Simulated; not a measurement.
**Single-point calculation, with input and output: C4H9Zn**

C4H9Zn, multiplicity 2, computed with CAM-B3LYP/def2-SVP, UKS.

The geometry was optimised with r2SCAN/def2-SVP.

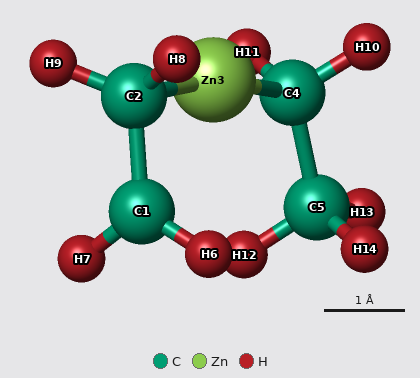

Fig. 1: The input geometry (ball-and-stick view, seen at an oblique angle; atoms are numbered from 1 in the order of the input). Sticks mark near contacts.

### The input
```yaml
crystal:
  periodic: [false, false, false]
  atoms:
    - {symbol: C, position_ang: [0.056498, 1.572006, 1.290368]}
    - {symbol: C, position_ang: [1.108251, 0.668095, 1.742096]}
    - {symbol: Zn, position_ang: [0.697223, -0.607846, 0.287396]}
    - {symbol: C, position_ang: [0.036326, -1.624172, -1.239382]}
    - {symbol: C, position_ang: [-1.127754, -0.955960, -1.979565]}
    - {symbol: H, position_ang: [-0.968447, 1.486346, 1.664013]}
    - {symbol: H, position_ang: [0.256241, 2.356832, 0.554426]}
    - {symbol: H, position_ang: [0.947814, 0.211151, 2.730776]}
    - {symbol: H, position_ang: [2.135207, 1.055131, 1.654969]}
    - {symbol: H, position_ang: [-0.261578, -2.629478, -0.887232]}
    - {symbol: H, position_ang: [0.879764, -1.799553, -1.933136]}
    - {symbol: H, position_ang: [-0.851378, 0.035365, -2.376314]}
    - {symbol: H, position_ang: [-1.477797, -1.557173, -2.838906]}
    - {symbol: H, position_ang: [-2.000648, -0.800483, -1.323509]}
basis:
  gaussian: {orbitals: def2-SVP}
magnetization: {spin_polarized: true, initial_magnetization: 1}
hamiltonian: {xc: {name: CAM-B3LYP}}
```

Launch command:
```bash
dft run in.yaml --threads 8 --pin off --max-ram 17400MiB --events-out events.jsonl --progress --plain --runs-dir runs
```

### What the program printed
```
Functional definition: CAM-B3LYP
  name "CAM-B3LYP"
  parameter alpha = 0.19
  parameter beta = 0.46
  parameter omega = 0.33/bohr
  parameter ac = 0.81
  exchange = (1 - alpha - beta)*b88_x + beta*b88_x_sr(omega) + alpha*exact_x + beta*exact_x_lr(omega)
  correlation = (1 - ac)*vwn5_c + ac*lyp_c
1358 factors; integrals over basis functions are off by at most 1.1e-3 eV
343 factors; integrals over basis functions are off by at most 1.4e-5 eV
mean field evaluation 1: about -52693.3880 eV, gradient 4.6e1 eV
mean field evaluation 2: about -52692.6042 eV, gradient 5.0e1 eV
mean field evaluation 4: about -52702.7289 eV, gradient 1.9e0 eV
mean field evaluation 8: about -52702.9844 eV, gradient 1.4e-1 eV
mean field evaluation 16: about -52702.9849 eV, gradient 6.9e-4 eV
mean field -52702.98489200 eV, -1936.7989714148 hartree, gradient 4.4e-5 eV, S^2 0.756624; 0 other end points of the search recorded, 0 dependent functions left out
reference -52702.98502305 eV, -1936.7989762307 hartree; 32, 31 occupied and 100, 101 virtual orbitals, 1358 factors
Total energy: -52702.98502305 eV, -1936.7989762307 hartree
```

### Results in brief

```json
{"quantity": "outcome", "value": "converged"}
{"quantity": "total energy", "value": "−1936.798976 hartree"}
{"quantity": "basis functions", "value": "132"}
{"quantity": "⟨S²⟩", "value": "0.757"}
{"quantity": "SCF solution under orbital rotations", "value": "stable"}
{"quantity": "hardware", "value": "8 threads of Arm Neoverse V1, 24 GiB of memory available, shared host"}
{"quantity": "wall time", "value": "2.4 s (CPU time 17 s)"}
{"quantity": "peak memory", "value": "0.6 GiB"}
```
